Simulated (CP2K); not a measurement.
# wB97X-D4/jorge-TZP-DKH (DKH2, lebedev grid 194, ngrids 4, radial grid 150) run of O3 (ozone)

What is the energy difference between two shapes of O3 (ozone) at wB97X-D4/jorge-TZP-DKH (DKH2, lebedev grid 194, ngrids 4, radial grid 150)? 

The results are computed with CP2K 2026.2.

2 further runs of the same task are left out: 2 set aside as unsound or not needed. Runs told in other sessions of the task aren't counted.

## (1) The structure to begin with

O3: 3 atoms, total charge 0, spin state singlet. SMILES: `O=[O+][O-]`. Geometry: relaxed at PBE0-D4/def2-TZVP.

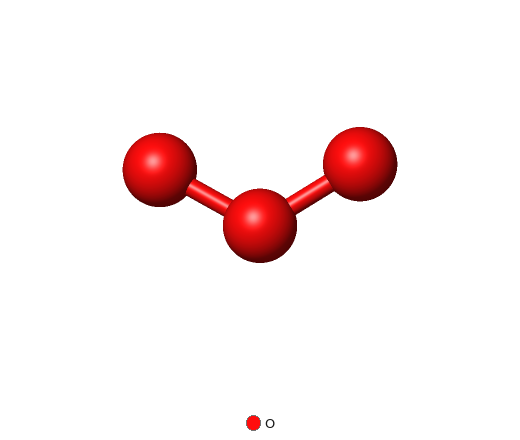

The structure, seen from a chosen angle (oxygen red).

## (2) The charge distribution at wB97X-D4/jorge-TZP-DKH (DKH2, lebedev grid 194, ngrids 4, radial grid 150)

The input, molecule.inp:

```
&force_eval
    method Quickstep
    &dft
        basis_set_file_name ./jorge_tzp_dkh.basis
        potential_file_name POTENTIAL
        charge 0
        multiplicity 1
        ! Quickstep
        &qs
            method GAPW
            eps_default 1.0E-10
        &end qs
        ! real-space grids
        &mgrid
            cutoff 280
            rel_cutoff 50
            ngrids 4
        &end mgrid
        ! isolated system
        &poisson
            periodic NONE
            poisson_solver MULTIPOLE
        &end poisson
        &scf
            scf_guess ATOMIC
            eps_scf 1.0E-06
            max_scf 80
            added_mos 5
            &diagonalization
                algorithm STANDARD
            &end diagonalization
            &mixing
                method DIRECT_P_MIXING
                alpha 0.4
            &end mixing
        &end scf
        ! exchange and correlation
        &xc
            &xc_functional
                &hyb_gga_xc_wb97x
                &end hyb_gga_xc_wb97x
            &end xc_functional
            ! exact exchange
            &hf
                fraction 1.0
                &screening
                    eps_schwarz 1.0E-09
                    screen_on_initial_p F
                &end screening
                &interaction_potential
                    potential_type MIX_CL
                    scale_coulomb 0.157706
                    scale_longrange 0.842294
                    omega 0.3
                &end interaction_potential
                &memory
                    max_memory 1050
                &end memory
            &end hf
            &vdw_potential
                potential_type PAIR_POTENTIAL
                &pair_potential
                    type DFTD4
                    reference_functional wB97X
                &end pair_potential
            &end vdw_potential
        &end xc
        &relativistic
            method DKH
            dkh_order 2
            transformation ATOM
            potential FULL
        &end relativistic
        &localize
            method CRAZY
            operator BERRY
            eps_localization 1.0E-5
            &print
                &wannier_centers
                    ions+centers T
                    filename =centres.xyz
                &end wannier_centers
                &wannier_spreads
                    filename =spreads.txt
                &end wannier_spreads
            &end print
        &end localize
        ! extra output
        &print
            &moments
                periodic F
                reference COM
                max_moment 2
            &end moments
            &mo ON
                energies T
                occupation_numbers T
                ndigits 6
                &each
                    qs_scf 0
                &end each
                add_last NUMERIC
            &end mo
            &hirshfeld OFF
            &end hirshfeld
            &eeq_charges ON
            &end eeq_charges
            &kinetic_energy ON
            &end kinetic_energy
        &end print
    &end dft
    &subsys
        ! box in angstrom
        &cell
            abc [angstrom] 8.5 8.4 7.7
            periodic NONE
        &end cell
        &coord
            SCALED T
            O    0.58638235   0.41729762   0.54283117
            O    0.45960588   0.44328571   0.46894805
            O    0.41361765   0.58270238   0.45716883
        &end coord
        &kind O
            basis_set jorge-TZP-DKH
            potential ALL
            lebedev_grid 194
            radial_grid 150
        &end kind
    &end subsys
    &print
        &forces ON
        &end forces
    &end print
&end force_eval

&global
    project molecule
    run_type ENERGY_FORCE
    print_level MEDIUM
&end global
```

The run is started by

```sh
$ OMP_NUM_THREADS=1 cp2k.psmp molecule.inp > molecule.out
```

Standard output:

```text
CP2K| version string:                                       CP2K version 2026.2
[...]
 GLOBAL| Method name                                                        CP2K
[...]
 GLOBAL| Run type                                                   ENERGY_FORCE
[...]
 DFT| Spin restricted Kohn-Sham (RKS) calculation                            RKS
 DFT| Multiplicity                                                             1
[...]
 DFT| Charge                                                                   0
[...]
 FUNCTIONAL| HYB_GGA_XC_WB97X:
[...]
 QS| Method:                                                                GAPW
[...]
 QS| Density cutoff [a.u.]:                                                140.0
[...]
 QS| Relative density cutoff [a.u.]:                                        25.0
[...]
                             - Atoms:                                          3
[...]
                             - Spherical basis functions:                     93
[...]
 Number of electrons:                                                         24
[...]
     1 P_Mix/Diag. 0.40E+00    2.5     0.22094624      -226.2124366535 -2.26E+02
[...]
    17 DIIS/Diag.  0.29E-05    0.8     0.00000053      -225.6939847655 -1.25E-11
  *** SCF run converged in    17 steps ***
[...]
  Overlap energy of the core charge distribution:               0.00000000130430
  Self energy of the core charge distribution:               -218.73036068360560
  Core Hamiltonian energy:                                    -19.84189855523308
  Hartree energy:                                              35.21121742949279
  Exchange-correlation energy:                                 -5.30470572946601
  Hartree-Fock Exchange energy:                                -7.07498434443706
  Dispersion energy:                                           -0.00156214204537
[...]
                     Mulliken Population Analysis
 #  Atom  Element  Kind  Atomic population                           Net charge
       1     O        1          8.149073                             -0.149073
       2     O        1          7.702200                              0.297800
       3     O        1          8.148727                             -0.148727
 # Total charge                             24.000000                  0.000000
[...]
  Dipole moment [Debye]
    X= -0.3864924E+00 Y= -0.5353369E+00 Z= -0.2700099E+00  Total=      0.7133493
  Quadrupole moment [Debye*Angstrom]
[...]
 ENERGY| Total FORCE_EVAL ( QS ) energy [hartree]           -225.693984765516518
 FORCES| Atomic forces [hartree/bohr]
 FORCES|   Atom     x               y               z               |f|
 FORCES|      1 -1.50939956E-03  3.69255753E-03 -1.95791195E-04   3.99394571E-03
 FORCES|      2 -1.44265427E-03 -1.79276521E-03 -1.10354958E-03   2.55207369E-03
 FORCES|      3  3.56320247E-03 -1.25252927E-03  1.41094985E-03   4.03187560E-03
 FORCES| Sum     6.11148632E-04  6.47263048E-04  1.11609081E-04
 FORCES| Total atomic force                                       8.97167036E-04
[...]
```

It also wrote centres.xyz:

```text
15
 Particles+Wannier centers. Iteration:1_0
  O         4.9842499750        3.5053000080        4.1798000090
  O         3.9066499800        3.7235999640        3.6108999850
  O         3.5157500250        4.8946999920        3.5201999910
  X        -3.3835340369        3.7916938600       -3.4169745938
  X        -3.5159606730        3.5053547023       -3.5203134248
  X         3.7341844125       -3.2992894332        3.6609493197
  X        -3.9069871850        3.6510246505        3.7447345334
  X        -4.1099586478        3.6153591005       -3.6070540116
  X        -3.4838460431        3.1765757339       -3.5363682048
  X         3.5158373323       -3.5055267101        3.5202246109
  X         3.8156488681       -4.0160313571        3.4040218044
  X         3.6234319454       -4.0519893487        3.7522839064
  X         3.9069493478        3.7240157445        3.6111129753
  X         3.2280851374       -3.5310143335        3.3627473306
  X         3.7319981230        3.4800400428        3.4902472772
```

It also wrote spreads.txt:

```text
12
1_0
     1      1.54151778      1.47788835
     2      0.05744193      0.05735111
     3      1.54321945      1.47908464
     4      2.18306963      2.05141224
     5      2.13736571      2.00890595
     6      1.58956870      1.52236048
     7      0.05743632      0.05734553
     8      2.15530663      2.02828832
     9      2.18145355      2.05014981
    10      0.05639645      0.05630902
    11      1.59286150      1.52534751
    12      1.35274978      1.30364139
 Total    16.4483874342   15.6180843497
```

Wall time 26 s (1 thread of Arm Neoverse V2, shared host); peak memory 0.47 GiB.

Atomic charges (e):

```csv
atom,Mulliken
O1,-0.149
O2,+0.298
O3,-0.149
```

## (3) The distorted shape, same level

The input, calc.inp:

```
&GLOBAL
 PROJECT calc
 RUN_TYPE ENERGY_FORCE
 PRINT_LEVEL MEDIUM
&END

&FORCE_EVAL
 METHOD Quickstep
 &DFT
  BASIS_SET_FILE_NAME ./jorge_tzp_dkh.basis
  POTENTIAL_FILE_NAME POTENTIAL
  CHARGE 0
  MULTIPLICITY 1
  &QS
   METHOD GAPW
   EPS_DEFAULT 1.0E-10
  &END
  &MGRID
   CUTOFF 280
   REL_CUTOFF 50
   NGRIDS 4
  &END
  &POISSON
   PERIODIC NONE
   POISSON_SOLVER MULTIPOLE
  &END
  # self-consistent field
  &SCF
   SCF_GUESS ATOMIC
   EPS_SCF 1.0E-06
   MAX_SCF 80
   ADDED_MOS 5
   &DIAGONALIZATION
    ALGORITHM STANDARD
   &END
   &MIXING
    METHOD DIRECT_P_MIXING
    ALPHA 0.4
   &END
  &END
  &XC
   &XC_FUNCTIONAL
    &HYB_GGA_XC_WB97X
    &END
   &END
   # exact exchange
   &HF
    FRACTION 1.0
    &SCREENING
     EPS_SCHWARZ 1.0E-09
     SCREEN_ON_INITIAL_P F
    &END
    &INTERACTION_POTENTIAL
     POTENTIAL_TYPE MIX_CL
     SCALE_COULOMB 0.157706
     SCALE_LONGRANGE 0.842294
     OMEGA 0.3
    &END
    &MEMORY
     MAX_MEMORY 1050
    &END
   &END
   &VDW_POTENTIAL
    POTENTIAL_TYPE PAIR_POTENTIAL
    &PAIR_POTENTIAL
     TYPE DFTD4
     REFERENCE_FUNCTIONAL wB97X
    &END
   &END
  &END
  &RELATIVISTIC
   METHOD DKH
   DKH_ORDER 2
   TRANSFORMATION ATOM
   POTENTIAL FULL
  &END
  &LOCALIZE
   METHOD CRAZY
   OPERATOR BERRY
   EPS_LOCALIZATION 1.0E-5
   # extra output
   &PRINT
    &WANNIER_CENTERS
     IONS+CENTERS T
     FILENAME =centres.xyz
    &END
    &WANNIER_SPREADS
     FILENAME =spreads.txt
    &END
   &END
  &END
  &PRINT
   &MOMENTS
    PERIODIC F
    REFERENCE COM
    MAX_MOMENT 2
   &END
   &MO ON
    ENERGIES T
    OCCUPATION_NUMBERS T
    NDIGITS 6
    &EACH
     QS_SCF 0
    &END
    ADD_LAST NUMERIC
   &END
   &HIRSHFELD OFF
   &END
   &EEQ_CHARGES ON
   &END
   &KINETIC_ENERGY ON
   &END
  &END
 &END
 &SUBSYS
  # box in angstrom
  &CELL
   ABC [angstrom] 8.4 8.4 7.7
   PERIODIC NONE
  &END
  &COORD
   SCALED T
   O    0.58564262   0.41778280   0.54388799
   O    0.45330679   0.43940494   0.46716279
   O    0.41435738   0.58221720   0.45611201
  &END
  &KIND O
   BASIS_SET jorge-TZP-DKH
   POTENTIAL ALL
   LEBEDEV_GRID 194
   RADIAL_GRID 150
  &END
 &END
 # extra output
 &PRINT
  &FORCES ON
  &END
 &END
&END
```

The run is started by

```sh
$ OMP_NUM_THREADS=1 cp2k.psmp -i calc.inp -o calc.out
```

Standard output, cut to the lines that bear on the results:

```text
CP2K| version string:                                       CP2K version 2026.2
[...]
 GLOBAL| Method name                                                        CP2K
[...]
 GLOBAL| Run type                                                   ENERGY_FORCE
[...]
 DFT| Spin restricted Kohn-Sham (RKS) calculation                            RKS
 DFT| Multiplicity                                                             1
[...]
 DFT| Charge                                                                   0
[...]
 FUNCTIONAL| HYB_GGA_XC_WB97X:
[...]
 QS| Method:                                                                GAPW
[...]
 QS| Density cutoff [a.u.]:                                                140.0
[...]
 QS| Relative density cutoff [a.u.]:                                        25.0
[...]
                             - Atoms:                                          3
[...]
                             - Spherical basis functions:                     93
[...]
 Number of electrons:                                                         24
[...]
     1 P_Mix/Diag. 0.40E+00    2.5     0.22565590      -226.1203137342 -2.26E+02
[...]
    17 DIIS/Diag.  0.18E-05    0.8     0.00000076      -225.6915646096 -2.73E-11
  *** SCF run converged in    17 steps ***
[...]
  Overlap energy of the core charge distribution:               0.00000000065384
  Self energy of the core charge distribution:               -218.73036068360560
  Core Hamiltonian energy:                                    -19.94993600761925
  Hartree energy:                                              35.31048490315622
  Exchange-correlation energy:                                 -5.29337772144048
  Hartree-Fock Exchange energy:                                -7.06715987312032
  Dispersion energy:                                           -0.00156457850293
[...]
                     Mulliken Population Analysis
 #  Atom  Element  Kind  Atomic population                           Net charge
       1     O        1          8.156090                             -0.156090
       2     O        1          7.710368                              0.289632
       3     O        1          8.133542                             -0.133542
[...]
  Dipole moment [Debye]
    X= -0.5172906E+00 Y= -0.5154006E+00 Z= -0.3225359E+00  Total=      0.7982836
  Quadrupole moment [Debye*Angstrom]
[...]
 ENERGY| Total FORCE_EVAL ( QS ) energy [hartree]           -225.691564609588681
[...]
```

It also wrote centres.xyz:

```text
15
 Particles+Wannier centers. Iteration:1_0
  O         4.9193980080        3.5093755200        4.1879375230
  O         3.8077770360        3.6910014960        3.5971534830
  O         3.4806019920        4.8906244800        3.5120624770
  X        -3.3623029967        3.8075866055       -3.4237389976
  X        -3.4807892188        3.5094125665       -3.5121645056
  X         3.7138724713       -3.3228627518        3.6522242870
  X        -3.8866409107        3.6296643052        3.7436904410
  X        -4.0890937018        3.6034435003       -3.6122206456
  X         3.4806699643       -3.5096018136        3.5120825346
  X        -3.4382117988        3.1777442853       -3.5133576374
  X         3.7474903248       -4.0450057520        3.3907319063
  X         3.5577290077       -4.0706851206        3.7395948746
  X         3.8080579418        3.6914012968        3.5973413673
  X         3.1899907052       -3.5135426652        3.3568251164
  X         3.6321760721        3.4499605413        3.4840028344
```

It also wrote spreads.txt:

```text
12
1_0
     1      1.54572924      1.48122647
     2      0.05738012      0.05728881
     3      1.54693185      1.48207172
     4      2.28346963      2.13725401
     5      2.22166742      2.08028228
     6      0.05743531      0.05734386
     7      1.57170413      1.50546680
     8      2.17007857      2.03899659
     9      2.19532543      2.06035636
    10      0.05623779      0.05615019
    11      1.58860527      1.52092868
    12      1.37290381      1.32198588
 Total    16.6674685705   15.7993516616
```

It took 26 s on 1 thread of Arm Neoverse V2, shared host; peak memory 0.47 GiB.

Atomic charges (e):

| atom | Mulliken |
| --- | --- |
| O1 | -0.156 |
| O2 | +0.290 |
| O3 | -0.134 |

## (4) Results

At wB97X-D4/jorge-TZP-DKH (DKH2, lebedev grid 194, ngrids 4, radial grid 150):

| quantity | value |
| --- | --- |
| first shape: total energy | -225.69398 Eh |
| first shape: dipole moment | 0.71 D |
| first shape: HOMO energy | -12.16 eV |
| first shape: LUMO energy | -2.39 eV |
| first shape: HOMO–LUMO gap | 9.77 eV |
| first shape: dispersion energy | -4.10 kJ/mol |
| first shape: largest force on an atom | 0.207 eV/Å |
| distorted shape: total energy | -225.69156 Eh |
| distorted shape: dipole moment | 0.80 D |
| distorted shape: HOMO energy | -12.29 eV |
| distorted shape: LUMO energy | -2.65 eV |
| distorted shape: HOMO–LUMO gap | 9.64 eV |
| distorted shape: dispersion energy | -4.11 kJ/mol |
| distorted shape: largest force on an atom | 2.592 eV/Å |
| energy change with the atoms displaced | 0.066 eV |

In words: With the atoms displaced the energy rises by 0.07 eV (1.5 kcal/mol). The first shape isn't relaxed at this level, so the change isn't measured from a minimum.
